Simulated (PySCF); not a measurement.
**Geometry relaxation, with input and output: P₂H₃**

- system: P₂H₃, multiplicity 2
- method: PBE0/def2-TZVP, UKS, dispersion D4 (PySCF 2.14.0)

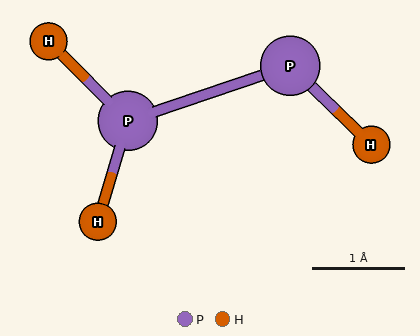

Figure 1. The structure as given in the input (ball-and-stick view, seen on its broad side). Bond lengths as drawn: H–P 1.40 to 1.42 Å and P–P 2.25 Å.

### The input (calc.py)
```python
from pyscf import gto, dft
from pyscf.geomopt.geometric_solver import kernel as optimise

mol = gto.Mole()
mol.atom = 'start.xyz'
mol.verbose = 3
mol.max_memory = 1860
mol.spin = 1
mol.basis = 'def2-tzvp'
mol.build()

mf = dft.UKS(mol, xc='pbe0')
mf = mf.density_fit(auxbasis='def2-universal-jkfit')
mf.max_cycle = 100
mf.conv_tol = 1e-09
mf.disp = 'd4'
mf.grids.level = 4
converged, mol_eq = optimise(mf, maxsteps=80)
print('converged:', converged)
print(mol_eq.tostring())

mf.reset(mol_eq)
mol = mol_eq
mf.kernel()
etot = mf.e_tot
print('E = %.10f Eh' % etot)
```

### File start.xyz
```
5

P      0.355709    -1.059014    -0.089060
P     -0.363500     1.062981     0.080642
H     -0.496740    -1.532215     0.928940
H      0.487353     1.513630    -0.939143
H      0.563056     1.395231     1.104704
```

Machine: 1 thread of Arm Neoverse V1, 112 GiB of memory available, shared host.

Command:
```bash
OMP_NUM_THREADS=1 python calc.py
```

### Log
```
#|     Arguments passed to driver run_optimizer():      |#
customengine              <pyscf.geomopt.geometric_solver.PySCFEngine object>
maxiter                   80
----------------------------------------------------------
Custom engine selected.
Bonds will be generated from interatomic distances less than 1.20 times sum of covalent radii
15 internal coordinates being used (instead of 15 Cartesians)
Internal coordinate system (atoms numbered from 1):
Distance 1-2
Distance 1-3
Distance 2-4
Distance 2-5
Angle 2-1-3
Angle 1-2-4
Angle 1-2-5
Angle 4-2-5
Dihedral 3-1-2-4
Dihedral 3-1-2-5
Translation-X 1-5
Translation-Y 1-5
Translation-Z 1-5
Rotation-A 1-5
Rotation-B 1-5
Rotation-C 1-5
<class 'geometric.internal.Distance'> : 4
<class 'geometric.internal.Angle'> : 4
<class 'geometric.internal.Dihedral'> : 2
<class 'geometric.internal.TranslationX'> : 1
<class 'geometric.internal.TranslationY'> : 1
<class 'geometric.internal.TranslationZ'> : 1
<class 'geometric.internal.RotationA'> : 1
<class 'geometric.internal.RotationB'> : 1
<class 'geometric.internal.RotationC'> : 1
> ===== Optimization Info: ====
> Job type: Energy minimization
> Maximum number of optimization cycles: 80
> Initial / maximum trust radius (Angstrom): 0.100 / 0.300
> Convergence Criteria:
> Will converge when all 5 criteria are reached:
>  |Delta-E| < 1.00e-06
>  RMS-Grad  < 3.00e-04
>  Max-Grad  < 4.50e-04
>  RMS-Disp  < 1.20e-03
>  Max-Disp  < 1.80e-03
> === End Optimization Info ===

Geometry optimization cycle 1
Cartesian coordinates (Angstrom)
 Atom        New coordinates             dX        dY        dZ
   P   0.355709  -1.059014  -0.089060    0.000000  0.000000  0.000000
   P  -0.363500   1.062981   0.080642    0.000000  0.000000  0.000000
   H  -0.496740  -1.532215   0.928940    0.000000  0.000000  0.000000
   H   0.487353   1.513630  -0.939143    0.000000  0.000000  0.000000
   H   0.563056   1.395231   1.104704    0.000000 -0.000000  0.000000

WARN: Mole.unit (angstrom) is changed to Bohr

WARN: HOMO -0.204945631170501 >= LUMO -0.204945631170503

converged SCF energy = -684.229084881015  <S^2> = 0.75726973  2S+1 = 2.0072566
--------------- DFUKS_Scanner gradients ---------------
         x                y                z
0 P     0.0009336225    -0.0115592833     0.0063322102
1 P    -0.0005778805     0.0159217011    -0.0038148814
2 H     0.0034046955     0.0004525003    -0.0059213925
3 H    -0.0045193007    -0.0030555872     0.0050516883
4 H     0.0007582958    -0.0017593243    -0.0016473296
----------------------------------------------
cycle 1: E = -684.229084881  dE = -684.229  norm(grad) = 0.023484
Step    0 : Gradient = 1.050e-02/1.638e-02 (rms/max) Energy = -684.2290848810
Hessian Eigenvalues: 2.30000e-02 5.00000e-02 5.00000e-02 ... 2.09066e-01 2.15546e-01 2.19923e-01

Geometry optimization cycle 2
Cartesian coordinates (Angstrom)
 Atom        New coordinates             dX        dY        dZ
   P   0.330288  -1.055483  -0.132682   -0.025421  0.003531 -0.043622
   P  -0.360029   1.033426   0.073068    0.003471 -0.029555 -0.007574
   H  -0.469569  -1.492567   0.963337    0.027171  0.039648  0.034397
   H   0.508050   1.518738  -0.940908    0.020697  0.005108 -0.001765
   H   0.537168   1.376498   1.123253   -0.025888 -0.018733  0.018549
converged SCF energy = -684.230508716064  <S^2> = 0.75728812  2S+1 = 2.0072749
--------------- DFUKS_Scanner gradients ---------------
         x                y                z
0 P     0.0038565173    -0.0042490414     0.0005162438
1 P    -0.0044974464     0.0064151068     0.0017452902
2 H    -0.0011261654    -0.0002899973    -0.0009488469
3 H     0.0003687652    -0.0010394683    -0.0005406174
4 H     0.0013982357    -0.0008363323    -0.0007716846
----------------------------------------------
cycle 2: E = -684.230508716  dE = -0.00142384  norm(grad) = 0.010229
Step    1 : Displace = 4.200e-02/5.910e-02 (rms/max) Trust = 1.000e-01 (=) Grad = 4.575e-03/8.027e-03 (rms/max) E (change) = -684.2305087161 (-1.424e-03) Quality = 1.455
Hessian Eigenvalues: 1.38244e-02 5.00000e-02 5.00000e-02 ... 2.09188e-01 2.17232e-01 2.73307e-01

Geometry optimization cycle 3
Cartesian coordinates (Angstrom)
 Atom        New coordinates             dX        dY        dZ
   P   0.249742  -1.062780  -0.200206   -0.080546 -0.007296 -0.067524
   P  -0.346352   1.001797   0.041755    0.013677 -0.031629 -0.031313
   H  -0.391839  -1.437423   1.025129    0.077730  0.055144  0.061792
   H   0.552977   1.535815  -0.929704    0.044928  0.017076  0.011204
   H   0.481402   1.343178   1.149050   -0.055766 -0.033320  0.025797
converged SCF energy = -684.231446681015  <S^2> = 0.75742463  2S+1 = 2.0074109
--------------- DFUKS_Scanner gradients ---------------
         x                y                z
0 P     0.0016801877     0.0039723646    -0.0020497740
1 P    -0.0038032684    -0.0045687994     0.0020175108
2 H    -0.0020613154    -0.0006427302     0.0022478558
3 H     0.0026555436     0.0010676568    -0.0022595570
4 H     0.0015290086     0.0001708824     0.0000441760
----------------------------------------------
cycle 3: E = -684.231446681  dE = -0.000937965  norm(grad) = 0.00935921
Step    2 : Displace = 8.184e-02/1.134e-01 (rms/max) Trust = 1.414e-01 (+) Grad = 4.186e-03/6.278e-03 (rms/max) E (change) = -684.2314466810 (-9.380e-04) Quality = 1.150
Hessian Eigenvalues: 1.01629e-02 5.00000e-02 5.00000e-02 ... 2.09352e-01 2.17298e-01 2.92954e-01

Geometry optimization cycle 4
Cartesian coordinates (Angstrom)
 Atom        New coordinates             dX        dY        dZ
   P   0.213875  -1.073622  -0.221092   -0.035867 -0.010843 -0.020886
   P  -0.338571   1.002146   0.030762    0.007782  0.000349 -0.010992
   H  -0.357028  -1.421986   1.041882    0.034811  0.015437  0.016754
   H   0.568785   1.537581  -0.925260    0.015808  0.001767  0.004445
   H   0.458869   1.336503   1.159712   -0.022533 -0.006675  0.010662
converged SCF energy = -684.231646617211  <S^2> = 0.75746435  2S+1 = 2.0074505
--------------- DFUKS_Scanner gradients ---------------
         x                y                z
0 P     0.0005436806     0.0024289259    -0.0013419146
1 P    -0.0015401929    -0.0031889600     0.0011037685
2 H    -0.0009848263    -0.0002235498     0.0013289247
3 H     0.0013819163     0.0006370359    -0.0012775435
4 H     0.0005997353     0.0003459130     0.0001866178
----------------------------------------------
cycle 4: E = -684.231646617  dE = -0.000199936  norm(grad) = 0.0053855
Step    3 : Displace = 3.062e-02/4.218e-02 (rms/max) Trust = 2.000e-01 (+) Grad = 2.408e-03/3.709e-03 (rms/max) E (change) = -684.2316466172 (-1.999e-04) Quality = 1.390
Hessian Eigenvalues: 9.20266e-03 5.00000e-02 5.00000e-02 ... 2.08053e-01 2.17064e-01 2.29215e-01

Geometry optimization cycle 5
Cartesian coordinates (Angstrom)
 Atom        New coordinates             dX        dY        dZ
   P   0.195065  -1.080679  -0.228349   -0.018810 -0.007057 -0.007257
   P  -0.335676   1.008344   0.023788    0.002894  0.006198 -0.006974
   H  -0.338022  -1.417091   1.049344    0.019006  0.004895  0.007462
   H   0.576766   1.538909  -0.922036    0.007981  0.001327  0.003223
   H   0.447774   1.331199   1.163270   -0.011095 -0.005305  0.003558
converged SCF energy = -684.231703671487  <S^2> = 0.75745265  2S+1 = 2.0074388
--------------- DFUKS_Scanner gradients ---------------
         x                y                z
0 P    -0.0000851909     0.0000429726     0.0000437564
1 P     0.0004320957    -0.0001953912     0.0000534548
2 H    -0.0000544813    -0.0000406455    -0.0000699598
3 H    -0.0001754921     0.0000480387    -0.0000203886
4 H    -0.0001165553     0.0001444180    -0.0000069641
----------------------------------------------
cycle 5: E = -684.231703671  dE = -5.70543e-05  norm(grad) = 0.000562393
Step    4 : Displace = 1.569e-02/2.082e-02 (rms/max) Trust = 2.828e-01 (+) Grad = 2.515e-04/4.772e-04 (rms/max) E (change) = -684.2317036715 (-5.705e-05) Quality = 1.030
Hessian Eigenvalues: 8.51258e-03 5.00000e-02 5.00000e-02 ... 2.08622e-01 2.17089e-01 2.38176e-01

Geometry optimization cycle 6
Cartesian coordinates (Angstrom)
 Atom        New coordinates             dX        dY        dZ
   P   0.192374  -1.080132  -0.229901   -0.002691  0.000548 -0.001552
   P  -0.337366   1.009493   0.022389   -0.001690  0.001149 -0.001399
   H  -0.334085  -1.414221   1.051000    0.003937  0.002870  0.001656
   H   0.578952   1.538023  -0.920732    0.002186 -0.000885  0.001305
   H   0.446012   1.327553   1.163265   -0.001763 -0.003645 -0.000005
converged SCF energy = -684.231706383188  <S^2> = 0.75744259  2S+1 = 2.0074288
--------------- DFUKS_Scanner gradients ---------------
         x                y                z
0 P    -0.0000697843     0.0000496082     0.0000514003
1 P     0.0002758498    -0.0001030597     0.0000000199
2 H     0.0000035880     0.0000247960    -0.0000855597
3 H    -0.0001329521    -0.0000369431     0.0000460595
4 H    -0.0000763440     0.0000650000    -0.0000120100
----------------------------------------------
cycle 6: E = -684.231706383  dE = -2.7117e-06  norm(grad) = 0.000368776
Step    5 : Displace = 3.638e-03/5.145e-03 (rms/max) Trust = 3.000e-01 (+) Grad = 1.649e-04/2.945e-04 (rms/max) E (change) = -684.2317063832 (-2.712e-06) Quality = 1.388
Hessian Eigenvalues: 8.38825e-03 4.99972e-02 5.00000e-02 ... 2.08455e-01 2.17095e-01 2.34259e-01

Geometry optimization cycle 7
Cartesian coordinates (Angstrom)
 Atom        New coordinates             dX        dY        dZ
   P   0.191396  -1.079697  -0.230207   -0.000977  0.000434 -0.000306
   P  -0.338919   1.010724   0.021411   -0.001553  0.001231 -0.000978
   H  -0.332364  -1.413431   1.052097    0.001721  0.000790  0.001097
   H   0.580263   1.538179  -0.920056    0.001312  0.000155  0.000676
   H   0.445475   1.325000   1.162786   -0.000537 -0.002553 -0.000480
converged SCF energy = -684.231707132339  <S^2> = 0.75743201  2S+1 = 2.0074183
--------------- DFUKS_Scanner gradients ---------------
         x                y                z
0 P    -0.0000098342     0.0000056281     0.0000275728
1 P     0.0000092370     0.0000090219    -0.0000257009
2 H     0.0000068706    -0.0000129270    -0.0000104298
3 H    -0.0000088746     0.0000042818     0.0000080807
4 H     0.0000029429    -0.0000065831     0.0000003950
----------------------------------------------
cycle 7: E = -684.231707132  dE = -7.49151e-07  norm(grad) = 4.74715e-05
Step    6 : Displace = 2.006e-03/2.628e-03 (rms/max) Trust = 3.000e-01 (=) Grad = 2.123e-05/2.981e-05 (rms/max) E (change) = -684.2317071323 (-7.492e-07) Quality = 0.969
Hessian Eigenvalues: 8.31600e-03 4.99829e-02 5.00000e-02 ... 2.08522e-01 2.17084e-01 2.31323e-01

Geometry optimization cycle 8
Cartesian coordinates (Angstrom)
 Atom        New coordinates             dX        dY        dZ
   P   0.191367  -1.079722  -0.230342   -0.000029 -0.000025 -0.000135
   P  -0.338919   1.010656   0.021481   -0.000000 -0.000068  0.000070
   H  -0.332322  -1.413235   1.052071    0.000042  0.000196 -0.000026
   H   0.580275   1.538069  -0.920028    0.000011 -0.000110  0.000028
   H   0.445434   1.325036   1.162853   -0.000042  0.000036  0.000067
converged SCF energy = -684.23170713946  <S^2> = 0.757432  2S+1 = 2.0074182
--------------- DFUKS_Scanner gradients ---------------
         x                y                z
0 P    -0.0000016123     0.0000037782     0.0000004583
1 P     0.0000031179    -0.0000015621    -0.0000014768
2 H     0.0000017053     0.0000009330    -0.0000010017
3 H    -0.0000016911    -0.0000039949     0.0000022853
4 H    -0.0000011782     0.0000002648    -0.0000003476
----------------------------------------------
cycle 8: E = -684.231707139  dE = -7.12055e-09  norm(grad) = 7.86319e-06
```

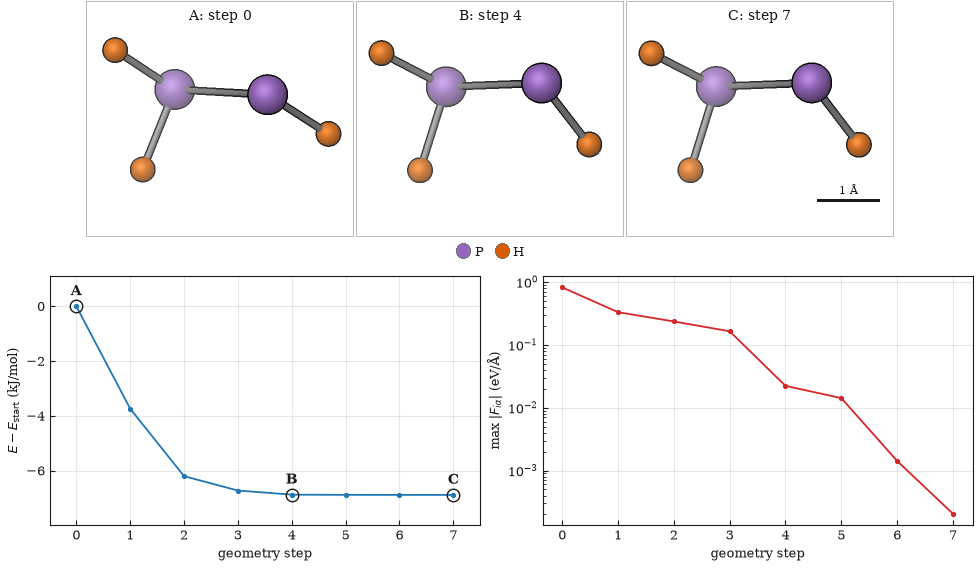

Figure 2. Frames of the relaxation (ball-and-stick view, seen at a tilt) above the curves, on which the letters mark them (steps are counted from 0).

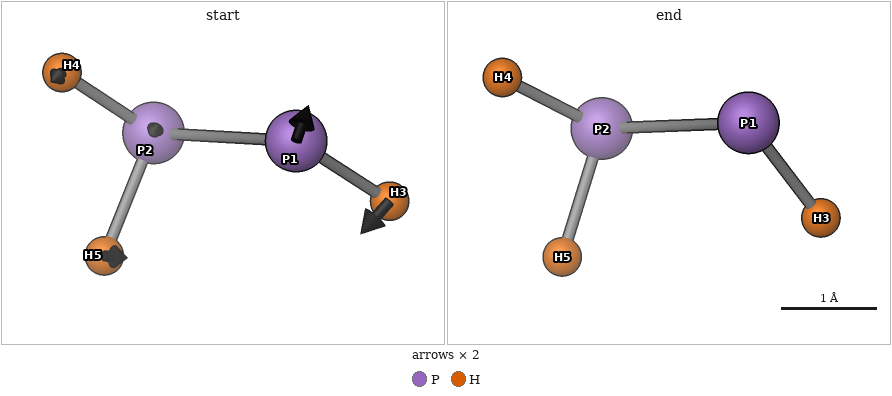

Figure 3. Before (left) and after (right) the relaxation, at one scale (ball-and-stick view, seen at a tilt). The black arrows give the displacements, magnified 2 times. The largest move after the best rigid fit is that of H3, 0.24 Å. Largest moves by element: H 0.24 Å, P 0.22 Å. Distances before and after: P1–P2 2.247 → 2.171 Å, P1–H3 1.410 → 1.425 Å, P2–H4 1.402 → 1.418 Å. Among the angles that change: P1–P2–H5 93.8° → 99.9°, P1–P2–H4 93.1° → 97.1°, H4–P2–H5 93.1° → 95.4°. After 7 geometry steps the energy has fallen by 6.88 kJ/mol. Largest force component: 0.82 eV/Å at the start, 0.0002 eV/Å at the end. (Atoms are counted from 1 in the order of the input.)

```
Step    7 : Displace = 1.341e-04/1.993e-04 (rms/max) Trust = 3.000e-01 (=) Grad = 3.517e-06/4.903e-06 (rms/max) E (change) = -684.2317071395 (-7.121e-09) Quality = 0.873
Hessian Eigenvalues: 8.31600e-03 4.99829e-02 5.00000e-02 ... 2.08522e-01 2.17084e-01 2.31323e-01
Converged! =D

converged: True
P           0.19136733       -1.07972224       -0.23034222
P          -0.33891913        1.01065640        0.02148091
H          -0.33232228       -1.41323542        1.05207081
H           0.58027468        1.53806886       -0.92002779
H           0.44543351        1.32503649        1.16285267

WARN: HOMO -0.198505291172975 >= LUMO -0.198505291172976

converged SCF energy = -684.231707139902  <S^2> = 0.75743201  2S+1 = 2.0074183
E = -684.2317071399 Eh
```

### Trajectory as extended XYZ (Å, eV, eV/Å), 8 frames, from step=0 to step=7
```
5
Properties=species:S:1:pos:R:3:forces:R:3 step=0 energy=-18618.82191
P     0.3557   -1.0590   -0.0891   -0.0480   0.5944  -0.3256
P    -0.3635    1.0630    0.0806    0.0297  -0.8187   0.1962
H    -0.4967   -1.5322    0.9289   -0.1751  -0.0233   0.3045
H     0.4874    1.5136   -0.9391    0.2324   0.1571  -0.2598
H     0.5631    1.3952    1.1047   -0.0390   0.0905   0.0847
5
Properties=species:S:1:pos:R:3:forces:R:3 step=1 energy=-18618.86065
P     0.3303   -1.0555   -0.1327   -0.1983   0.2185  -0.0265
P    -0.3600    1.0334    0.0731    0.2313  -0.3299  -0.0897
H    -0.4696   -1.4926    0.9633    0.0579   0.0149   0.0488
H     0.5081    1.5187   -0.9409   -0.0190   0.0535   0.0278
H     0.5372    1.3765    1.1233   -0.0719   0.0430   0.0397
5
Properties=species:S:1:pos:R:3:forces:R:3 step=2 energy=-18618.88618
P     0.2497   -1.0628   -0.2002   -0.0864  -0.2043   0.1054
P    -0.3464    1.0018    0.0418    0.1956   0.2349  -0.1037
H    -0.3918   -1.4374    1.0251    0.1060   0.0331  -0.1156
H     0.5530    1.5358   -0.9297   -0.1366  -0.0549   0.1162
H     0.4814    1.3432    1.1490   -0.0786  -0.0088  -0.0023
5
Properties=species:S:1:pos:R:3:forces:R:3 step=3 energy=-18618.89162
P     0.2139   -1.0736   -0.2211   -0.0280  -0.1249   0.0690
P    -0.3386    1.0021    0.0308    0.0792   0.1640  -0.0568
H    -0.3570   -1.4220    1.0419    0.0506   0.0115  -0.0683
H     0.5688    1.5376   -0.9253   -0.0711  -0.0328   0.0657
H     0.4589    1.3365    1.1597   -0.0308  -0.0178  -0.0096
5
Properties=species:S:1:pos:R:3:forces:R:3 step=4 energy=-18618.89317
P     0.1951   -1.0807   -0.2283    0.0044  -0.0022  -0.0022
P    -0.3357    1.0083    0.0238   -0.0222   0.0100  -0.0027
H    -0.3380   -1.4171    1.0493    0.0028   0.0021   0.0036
H     0.5768    1.5389   -0.9220    0.0090  -0.0025   0.0010
H     0.4478    1.3312    1.1633    0.0060  -0.0074   0.0004
5
Properties=species:S:1:pos:R:3:forces:R:3 step=5 energy=-18618.89324
P     0.1924   -1.0801   -0.2299    0.0036  -0.0026  -0.0026
P    -0.3374    1.0095    0.0224   -0.0142   0.0053   0.0000
H    -0.3341   -1.4142    1.0510   -0.0002  -0.0013   0.0044
H     0.5790    1.5380   -0.9207    0.0068   0.0019  -0.0024
H     0.4460    1.3276    1.1633    0.0039  -0.0033   0.0006
5
Properties=species:S:1:pos:R:3:forces:R:3 step=6 energy=-18618.89326
P     0.1914   -1.0797   -0.2302    0.0005  -0.0003  -0.0014
P    -0.3389    1.0107    0.0214   -0.0005  -0.0005   0.0013
H    -0.3324   -1.4134    1.0521   -0.0004   0.0007   0.0005
H     0.5803    1.5382   -0.9201    0.0005  -0.0002  -0.0004
H     0.4455    1.3250    1.1628   -0.0002   0.0003   0.0000
5
Properties=species:S:1:pos:R:3:forces:R:3 step=7 energy=-18618.89326
P     0.1914   -1.0797   -0.2303    0.0001  -0.0002   0.0000
P    -0.3389    1.0107    0.0215   -0.0002   0.0001   0.0001
H    -0.3323   -1.4132    1.0521   -0.0001   0.0000   0.0001
H     0.5803    1.5381   -0.9200    0.0001   0.0002  -0.0001
H     0.4454    1.3250    1.1629    0.0001   0.0000   0.0000
```

### Key numbers

```csv
quantity,value
outcome,converged
total energy,−684.231707 hartree
dispersion energy,−0.002784 hartree
basis functions,92
⟨S²⟩,0.757
dipole moment,0.89 D
wall time,2.3 min
peak memory,0.89 GiB
```
